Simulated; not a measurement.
## AlP (F-43m):C_P (−1), local modes and isotope shifts

Aim: the vibrational modes that C_P brings to AlP (F-43m) at charge −1. Model: a cell of 64 host atoms with 1 P taken out and 1 C put in, relaxed beforehand.

Method: plane-wave PAW DFT, PBEsol; finite-displacement force constants among the atoms nearest to a defect, the others at rest.

## Step 1: The starting structure

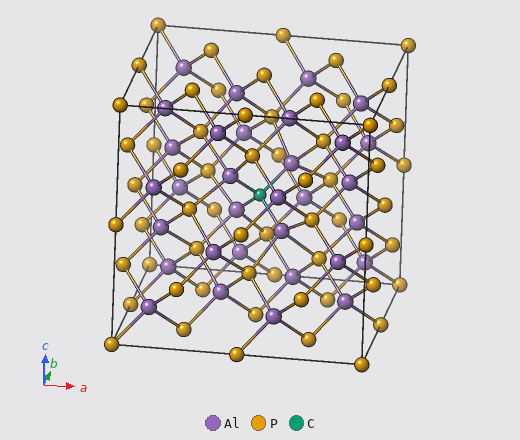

The cell as given, slightly off an axis (aluminium purple, phosphorus orange, carbon teal). Bonds to atoms that aren't drawn are left out. Some periodic images of atoms are drawn too.

The cell holds 64 atoms: 32 Al, 31 P and 1 C. Its edges and angles: a = 10.940 Å, b = 10.940 Å, c = 10.940 Å, α = 90.0°, β = 90.0°, γ = 90.0°. It derives from AlP (space group F-43m). Nearest the centre at fractional (0.375, 0.375, 0.375): C8 at 0.01 Å, Al12 at 2.00 Å, Al57 at 2.01 Å, Al19 at 2.01 Å, Al34 at 2.01 Å, P14 at 3.78 Å, P15 at 3.78 Å, P5 at 3.79 Å. The cell carries charge −1.

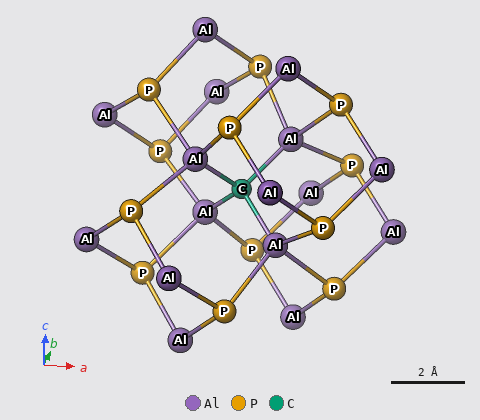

The atoms within 5 Å of the centre.

The cell's shortest repeat is 10.9 Å.

## Step 2: Vibrational modes, charge −1

Displacing only the atoms next to the defect is far cheaper than the whole cell and serves for modes that stay there; each atom costs up to six self-consistent solves.

The 5 atoms nearest to the defect's starting centre are displaced in turn, the others stay at rest.

The input, phon.qm1/input.yaml:

```yaml
crystal:
  lattice:
    - [10.94, 0.0, 0.0]
    - [0.0, 0.0, -10.94]
    - [0.0, 10.94, 0.0]
  atoms:
    - { symbol: Al, position: [0.00060349761, 0.00030082102, -0.00025616031] }
    - { symbol: Al, position: [0.00242402972, 0.25029647658, 0.24971186674] }
    - { symbol: Al, position: [0.25053420251, 0.00212909453, 0.24968203418] }
    - { symbol: Al, position: [0.25051307981, 0.25022756609, 0.00152364081] }
    - { symbol: P, position: [0.13047410782, 0.13018883173, 0.37620406623] }
    - { symbol: P, position: [0.13048469073, 0.37676183877, 0.12959358538] }
    - { symbol: P, position: [0.37705113375, 0.13014608258, 0.12956276903] }
    - { symbol: C, position: [0.3753980329, 0.37508206849, 0.37448074078] }
    - { symbol: Al, position: [0.00291120628, 0.00258675541, 0.49841245807] }
    - { symbol: Al, position: [0.00288338736, 0.25114771011, 0.74694643874] }
    - { symbol: Al, position: [0.25148892821, 0.00257659051, 0.74700712879] }
    - { symbol: Al, position: [0.26947520287, 0.26915732698, 0.48043787228] }
    - { symbol: P, position: [0.12583364265, 0.12554128869, 0.87435264737] }
    - { symbol: P, position: [0.1304806999, 0.37339133907, 0.61941624692] }
    - { symbol: P, position: [0.37370887479, 0.13017379307, 0.61944642712] }
    - { symbol: P, position: [0.37536030419, 0.37509153631, 0.87452899816] }
    - { symbol: Al, position: [0.00291091762, 0.49894634264, 0.0020021057] }
    - { symbol: Al, position: [0.00287533763, 0.74754739515, 0.25056570838] }
    - { symbol: Al, position: [0.26946122443, 0.48103041963, 0.26855093976] }
    - { symbol: Al, position: [0.25149332575, 0.74755921944, 0.00204209682] }
    - { symbol: P, position: [0.13045699122, 0.61998590437, 0.37279591397] }
    - { symbol: P, position: [0.12586145445, 0.87495700379, 0.12498878571] }
    - { symbol: P, position: [0.37374140056, 0.62002547234, 0.12962617195] }
    - { symbol: P, position: [0.37536707023, 0.87510292595, 0.37452892145] }
    - { symbol: Al, position: [0.00243065799, 0.49993013665, 0.49936177818] }
    - { symbol: Al, position: [0.00060966445, 0.74989748921, 0.74932631952] }
    - { symbol: Al, position: [0.25052813882, 0.49991119581, 0.74748379515] }
    - { symbol: Al, position: [0.2505439838, 0.74802359918, 0.49932187239] }
    - { symbol: P, position: [0.12585862037, 0.62461454774, 0.87464609967] }
    - { symbol: P, position: [0.12587566084, 0.87519079282, 0.62403183422] }
    - { symbol: P, position: [0.37704500409, 0.6199601249, 0.61939395162] }
    - { symbol: P, position: [0.37539904987, 0.87505919696, 0.87451265956] }
    - { symbol: Al, position: [0.4993082922, 0.00256917964, 0.00202293866] }
    - { symbol: Al, position: [0.48130320716, 0.26912716335, 0.26853094813] }
    - { symbol: Al, position: [0.74789054201, 0.00258511766, 0.2506000423] }
    - { symbol: Al, position: [0.74789148641, 0.25115281136, 0.00203952783] }
    - { symbol: P, position: [0.6202737322, 0.13014365751, 0.37279437425] }
    - { symbol: P, position: [0.62030593418, 0.37338228281, 0.12959354516] }
    - { symbol: P, position: [0.8752957566, 0.12557400295, 0.12502577784] }
    - { symbol: P, position: [0.87537084904, 0.37511259068, 0.37453756506] }
    - { symbol: Al, position: [0.50021841783, 0.00211854731, 0.49936123904] }
    - { symbol: Al, position: [0.5002097148, 0.25026935775, 0.74749987484] }
    - { symbol: Al, position: [0.75014476876, 0.00029576159, 0.74929485923] }
    - { symbol: Al, position: [0.74831907634, 0.25023643145, 0.49931015182] }
    - { symbol: P, position: [0.62490788084, 0.12556485994, 0.87464130696] }
    - { symbol: P, position: [0.62030690468, 0.37674588424, 0.61942510917] }
    - { symbol: P, position: [0.87547294415, 0.12553580205, 0.62399848703] }
    - { symbol: P, position: [0.87538599435, 0.37504733517, 0.8744874639] }
    - { symbol: Al, position: [0.50021230359, 0.49990449329, 0.00156400117] }
    - { symbol: Al, position: [0.50023780478, 0.74808531361, 0.24971890099] }
    - { symbol: Al, position: [0.74834392121, 0.4999167641, 0.24966993929] }
    - { symbol: Al, position: [0.75016010586, 0.74983039776, -0.00031020388] }
    - { symbol: P, position: [0.62030728551, 0.62000082163, 0.37620770916] }
    - { symbol: P, position: [0.62494219859, 0.87518417305, 0.12498311617] }
    - { symbol: P, position: [0.87550069994, 0.62456912543, 0.12493925347] }
    - { symbol: P, position: [0.87539396632, 0.87506440011, 0.37450892452] }
    - { symbol: Al, position: [0.48134255172, 0.48099488736, 0.48043292242] }
    - { symbol: Al, position: [0.49927496901, 0.74753007739, 0.74696864241] }
    - { symbol: Al, position: [0.74789333432, 0.49898680867, 0.74698487138] }
    - { symbol: Al, position: [0.74788352998, 0.74755908521, 0.49843321145] }
    - { symbol: P, position: [0.62488838603, 0.62456833911, 0.87436591242] }
    - { symbol: P, position: [0.62489837178, 0.87494236401, 0.62403610034] }
    - { symbol: P, position: [0.8752906342, 0.62462922454, 0.62406281117] }
    - { symbol: P, position: [0.87536914213, 0.87510220398, 0.87452459709] }
  host:
    repeats: [2, 2, 2]
    atoms:
      - { symbol: Al, position: [0.0, 0.0, 0.0] }
      - { symbol: Al, position: [0.0, 0.5, 0.5] }
      # ... 6 more atoms of the perfect host
total_charge: -1
basis:
  ecutwfc: 420
  xc_grid: 2
hamiltonian:
  xc: pbesol
kpoints:
  mp_grid: { grid: [1, 1, 1] }
scf:
  occupations: { method: fermi_dirac, width: 0.01 }
  max_iter: 80
output: {}
checkpoint:
  read: "../qm1.relax_smeared.run"
  write: "../phon.qm1.run"
  compress: false
  write_wavefunctions: false
  write_every: 100000
phonons:
  supercell: [1, 1, 1]
  displaced_sites: [7, 11, 18, 33, 56]
```

Run with:

```sh
> dft run input.yaml --threads 4 --pin off --max-ram 7536MiB --backend cpu --events-out ev --progress --plain --runs-dir out
```

Numbers of over 12 decimals in the logs are rounded to 6 here.

Output:

```text
[... repeated set-up lines and file paths are left out, and long positions are rounded to six places ...]
Engine: dft, aarch64-unknown-linux-gnu
Pseudopotentials: kind: paw
Pseudopotential: Al, paw, valence charge 3, recommended cutoff 420 eV (normal), Al.paw
Pseudopotential: P, paw, valence charge 5, recommended cutoff 420 eV (normal), P.paw
Pseudopotential: C, paw, valence charge 4, recommended cutoff 420 eV (normal), C.paw
Functional definition: PBEsol
  exchange = pbesol_x
  correlation = pbesol_c
Crystal: 64 atoms, lattice volume = 1309.339 Å³
Basis set: ecut = 420 eV, 25677 PW (Γ), exchange–correlation on 150×150×150 points (8 copies of the dense FFT grid, shifted against one another)
Bands: 192, of which v1, the nominal top of the filled ones, is band 128 counted from 1 (127 counted from 0)
Symmetry: 1 space group operations
k-points: 1
Non-local potential: Al, projectors of the file, l = 0: 2, l = 1: 2, l = 2: 1
Non-local potential: P, projectors of the file, l = 0: 2, l = 1: 2, l = 2: 2
Non-local potential: C, projectors of the file, l = 0: 2, l = 1: 2, l = 2: 1
PAW form: soft (Blöchl's): semilocal exchange-correlation on the pseudo side does not see the compensation charge
PAW frozen core: Al, regenerated for the run's functional, and the local potential with it (the file was generated under x = pbe(κ = 0.804, μ = 0.219515), c = pbe(β = 0.066725))
PAW frozen core: P, regenerated for the run's functional, and the local potential with it (the file was generated under x = pbe(κ = 0.804, μ = 0.219515), c = pbe(β = 0.066725))
PAW frozen core: C, regenerated for the run's functional, and the local potential with it (the file was generated under x = pbe(κ = 0.804, μ = 0.219515), c = pbe(β = 0.066725))
PAW one-centre angular grid: Al, 110 points (default); XC on 64 Gauss nodes
PAW one-centre angular grid: P, 110 points (default); XC on 64 Gauss nodes
PAW one-centre angular grid: C, 110 points (default); XC on 64 Gauss nodes
Initial density: read from a saved state, or passed on in memory by an earlier SCF of this step, an earlier step, the calling program or the single point that the run made first
Stability of the state it starts from, as read at its close in the unpolarized treatment: not read negative (Ritz values of 1 − χ₀K, real part plus size of imaginary part, from 1.1 to 1.4, by its mixing steps under no symmetry)
Initial wavefunctions: those read from a saved state, or passed on in memory by an earlier step or the calling program
Functional: x = pbesol(κ = 0.804, μ = 0.123457), c = pbesol(β = 0.046)
iter 1 solved again at ethr=7.67e-12 eV; its pass at ethr=3.10e-3 eV (dr2=1.96e-8 eV) is discarded
SCF iter   1: F=—  HF=-39999.206675 eV  |F-HF|=—  |Δ(HF+E_count)|=         —  Δρ=1.08e-6  dr2=1.96e-8  ethr=7.67e-12  ⟨swp⟩=2.0  Hψ=535  notcnv=0
preconditioner: auto → Resta (q_TF=auto, 2.079 Å⁻¹)  ε∞=4.8  [insulator: Δε(μ)=1.354 eV  Ē_g=8.395 eV  σ=0.010 eV  W_gap=1.00  n_scr=202 (ndim 8)  ℏωp=16.4 eV  f_vac=0.000  D(μ)=0.00/eV (n_scr^D=0)  ε∞_Penn≈4.8]
SCF iter   2: F=—  HF=-39999.206675 eV  |F-HF|=—  |Δ(HF+E_count)|=   4.85e-9  Δρ=6.68e-7  dr2=7.87e-9  ethr=7.67e-12  ⟨swp⟩=1.0  Hψ=192  notcnv=0
SCF iter   3: F=—  HF=-39999.206675 eV  |F-HF|=—  |Δ(HF+E_count)|=   4.41e-9  Δρ=2.07e-7  dr2=8.90e-10  ethr=3.07e-12  ⟨swp⟩=2.0  Hψ=278  notcnv=0
SCF iter   4: F=-39999.206675 eV  HF=-39999.206675 eV  |F-HF|=0.00e0  |Δ(HF+E_count)|=  7.28e-12  Δρ=5.38e-8  dr2=4.73e-11  ethr=1.00e-12  ⟨swp⟩=4.0  Hψ=798  notcnv=0
SCF 1 converged in 4 iterations: F = -39999.206675 eV  dr2 = 4.73e-11
[...]
SCF 2 converged in 8 iterations: F = -39999.206643 eV  dr2 = 3.36e-12
[...]
SCF 3 converged in 8 iterations: F = -39999.206643 eV  dr2 = 4.05e-12
[...]
SCF 4 converged in 8 iterations: F = -39999.206644 eV  dr2 = 2.60e-12
[...]
SCF 5 converged in 8 iterations: F = -39999.206641 eV  dr2 = 3.65e-12
[...]
SCF 6 converged in 8 iterations: F = -39999.206642 eV  dr2 = 2.40e-12
[...]
SCF 7 converged in 8 iterations: F = -39999.206643 eV  dr2 = 4.49e-12
[...]
SCF 8 converged in 8 iterations: F = -39999.206640 eV  dr2 = 2.50e-12
[...]
SCF 9 converged in 8 iterations: F = -39999.206645 eV  dr2 = 3.32e-12
[...]
SCF 10 converged in 8 iterations: F = -39999.206645 eV  dr2 = 2.33e-12
[...]
SCF 11 converged in 8 iterations: F = -39999.206640 eV  dr2 = 2.80e-12
[...]
SCF 12 converged in 8 iterations: F = -39999.206646 eV  dr2 = 2.25e-12
[...]
SCF 13 converged in 8 iterations: F = -39999.206639 eV  dr2 = 3.98e-12
[...]
SCF 14 converged in 8 iterations: F = -39999.206629 eV  dr2 = 7.23e-13
[...]
SCF 27 converged in 8 iterations: F = -39999.206643 eV  dr2 = 3.11e-12
[...]
SCF 28 converged in 8 iterations: F = -39999.206644 eV  dr2 = 2.36e-12
[...]
SCF 29 converged in 8 iterations: F = -39999.206641 eV  dr2 = 2.86e-12
[...]
SCF 30 converged in 8 iterations: F = -39999.206640 eV  dr2 = 2.36e-12
[...]
SCF 31 converged in 8 iterations: F = -39999.206645 eV  dr2 = 3.35e-12
SCF converged after 4 iterations
Free energy (F): -39999.206675 eV
Harris-Foulkes:  -39999.206675 eV  (|F-HF|=0.00e0)
Internal energy: -39999.206675 eV  (E = F + TS)
E sigma→0 (E₀):  -39999.206675 eV
Fermi energy:    5.615975 eV
--- Per-component energies (eV) ---
  E_band       = 127.045302
  E_kinetic    = 3021.354147
  E_local      = -2727.651070  (includes V_loc(G=0)·N_el)
  E_nonlocal   = 1423.610120
  E_hartree    = 828.805365
  E_xc         = -3208.047732
  E_vxc        = -2884.563255  (∫ρ·V_xc dr)
  E_paw        = -31829.909671  (= ΣΔE_a)
  E_vpaw       = -363.315430  (= ΣTr[D̂ρ^β])
  E_aug_tail   = 0.000019  (compensation charges beyond the density's cutoff)
  E_ewald      = -7509.430381
  E_core_change = 2.062528  (= ΣΔE_core)
  E_smearing   = -0.000000  (= −TS)
  E_closure    = -0.000000  (closes the sum)
  E_deformation_potential = -11.950733  (in the stress; not in F)
  Σ components = -39999.206675   (vs F -39999.206675, Δ=0.00e0)
--- Forces (eV/Å), atoms counted from 1 ---
  atom   1  Al    -0.00000755    -0.00010007    -0.00075739
  atom   2  Al    -0.00028719     0.00009632     0.00087823
  [... 2 atoms left out ...]
  atom   5  P     -0.00077521     0.00088608     0.00092349
  [... 2 atoms left out ...]
  atom   8  C     -0.00014283     0.00029733     0.00049155
  [... 3 atoms left out ...]
  atom  12  Al    -0.00094133     0.00094779     0.00136787
  [... 1 atom left out ...]
  atom  14  P     -0.00140730     0.00069720     0.00089111
  atom  15  P     -0.00061166     0.00039573     0.00030385
  [... 3 atoms left out ...]
  atom  19  Al    -0.00000435     0.00065192    -0.00017935
  [... 1 atom left out ...]
  atom  21  P     -0.00070941    -0.00040980    -0.00081860
  [... 9 atoms left out ...]
  atom  31  P      0.00139820     0.00168967    -0.00094107
  [... 2 atoms left out ...]
  atom  34  Al     0.00086257     0.00055249     0.00042170
  [... 22 atoms left out ...]
  atom  57  Al    -0.00023586     0.00056578    -0.00088049
  [... 7 atoms left out ...]
  max |Σ_I F_I| component: 2.22e-6 eV/Å
--- Band table (eV) ---
  k-point 0: bands = ["-6.5538", "-5.7056", "-5.6663", "-5.6662", [... 184 left out ...] "10.8528", "10.8529", "10.8610", "10.8612"]
--- Phonons: 30 displaced members + reference (amplitude 0.0025 Å, Σ member SCF iterations 234) ---
  symmetry images taken by strict's conditions (phonons.symmetry_images: auto; settled by no image being taken that strict refuses)
  force constants formed among 5 of 64 sites (C 7, Al 11, Al 18, Al 33, Al 56); the other 59 at rest. The modes move the named sites alone.
  the frequencies, the zero-point energy and the sums are of the block with the acoustic sum rule laid on its rows. Row sums over every site: 1.3e-4 eV/Å² at the most
  transpose residual: 6.7e-5 eV/Å²
  largest component of a force at the reference: 1.4e-3 eV/Å on a named site, 1.8e-3 eV/Å on a site at rest
  frequencies among the named sites at Γ of the cell (cm⁻¹): 231.07 231.08 231.10 281.56 281.57 281.59 317.77 317.79 320.30 320.32 320.34 415.38 627.41 627.45 627.49
  unstable modes among the named sites: 0
  frequencies as built, with no sum rule (cm⁻¹): 231.07 231.08 231.10 281.56 281.57 281.59 317.77 317.79 320.30 320.32 320.34 415.38 627.41 627.45 627.49
  zero-point energy: 0.336755 eV/cell   skipped modes (ω ≤ 0): 0
  not written: the harmonic force-constant file, the file of eigenvectors (these modes' are written with the force constants), the density of states and the dispersion, which are of every site
```

Wall time 2.3 min (4 threads of Arm Neoverse V2, shared host); peak memory 1.2 GiB; 9 min of CPU time.

Reading the cycles: dr2 is the Hartree energy of the density residual (eV), the measure of convergence; HF is the Harris–Foulkes estimate of the energy, which meets the free energy F at convergence.

Frequencies (cm⁻¹): 231, 231, 231, 282, 282, 282, 318, 318, 320, 320, 320, 415, 627, 627, 627.

The highest modes, neighbours within 0.3 cm⁻¹ together, with the atoms that hold the largest share of the mass-weighted motion:

```csv
mode (cm⁻¹),modes,mostly on,share
627,3,C8,0.82
415,1,4 Al atoms,1.00
320,3,4 Al atoms,0.99
318,2,4 Al atoms,1.00
282,3,4 Al atoms,1.00
```

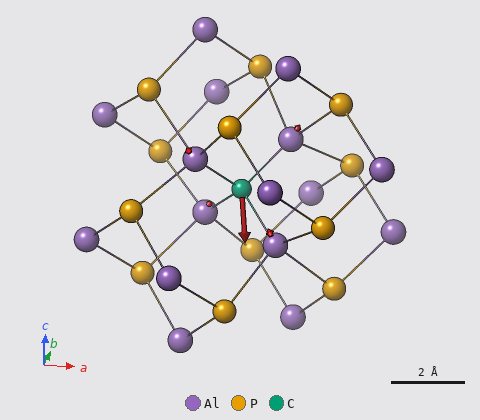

Displacements in the mode at 627 cm⁻¹; arrows are exaggerated.

The same force constants with one atom's mass changed (harmonic; one of equivalent atoms and modes; a selection: the three modes with most weight on each atom were tried, and rows pass where the shift fits the atom's share).

| atom | mass (u) | new mass (u) | mode (cm⁻¹) | with the new mass (cm⁻¹) | old over new |
| --- | --- | --- | --- | --- | --- |
| C8 | 12.011 | 13.003 | 628 | 608 | 1.033 |
| C8 | 12.011 | 14.003 | 628 | 590 | 1.064 |

## Step 3: Summary of results

| Item | Value |
| --- | --- |
| atoms displaced | 5 |
| highest modes | 627 (3 modes), 415, 320 (3 modes), 318 (2 modes) cm⁻¹ |
| highest mode lies on | C8, share 0.82 |

What this shows: The highest mode among the displaced atoms lies at 627 cm⁻¹, with a share of 0.82 on C8. More than 3 % above the host's highest zone-centre mode (489 cm⁻¹, from a linear-response run of the host's unit cell, which may be at another functional or a lower cutoff, so it is good to some per cent) lie 627 cm⁻¹ (3 modes, C8). A mode above the host's spectrum can't spread into the crystal, and holding atoms can only lower the highest mode, so that one is local unless the host has higher modes off the zone centre. In the relaxed cell the nearest neighbours of C8 are Al12 at 2.01 Å, Al57 at 2.01 Å and Al34 at 2.01 Å. Limits: harmonic modes at zero temperature, the far atoms held, one cell of 64 atoms sampled at the zone centre, and PBEsol's own bond lengths, which move frequencies by a few per cent.

[Logs are printed without paths, hosts, clocks, repeated set-up lines and the standing remarks that a program may print on its own settings, such as how far it seeks lower states.]

[Hosts, paths, dates, database ids (printed as entryN), source tags and the programs' standing remarks are cut or masked in the printed files.]

[For some hosts the program warned that the k-mesh of the response run may be too coarse for force constants and the static dielectric constant; such warnings are not shown here.]
